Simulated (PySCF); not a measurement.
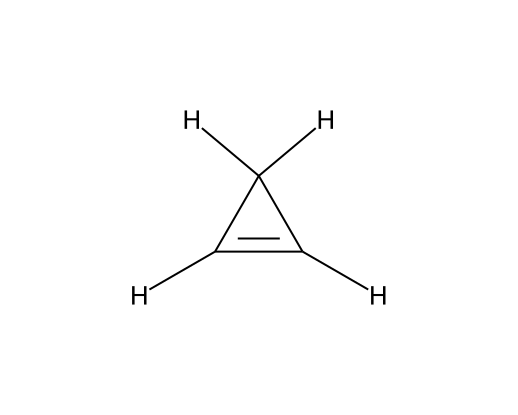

The computed structure is the end point of a PBE0-D3(BJ)/def2-SVP optimisation. No frequency run is at hand to confirm it as a minimum. Level of theory: PBE0-D3(BJ)/def2-SVP, gas phase (PySCF 2.14.0).

Q: Estimate the rotational constants.

A: 29.930, 22.066, 13.889 GHz.

Run time: the PBE0-D3(BJ)/def2-SVP geometry optimisation behind this (7 atoms in its input) took 3.6 s on one thread (processor not recorded).
